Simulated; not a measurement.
# Free-standing square Mn monolayer, spacing 2.692 A from above and from the side

Free-standing square Mn monolayer, spacing 2.692 A; a = 2.692 Å in the plane. The atoms were relaxed with r²SCAN.

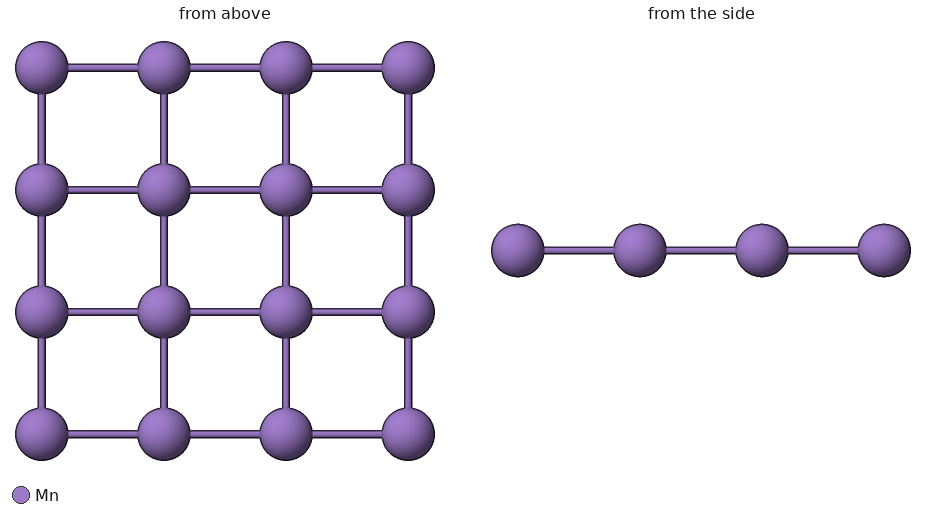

All atoms lie in one plane. Around each Mn lie four Mn, in a flat square, 2.69 Å away.

Measured cost: 9.2 s on 4 threads of Arm Neoverse V1, shared host (relaxation of atoms, r2SCAN, spin-polarised, Mn, 1 atom, k-mesh 16×16×1, cutoff 500 eV).
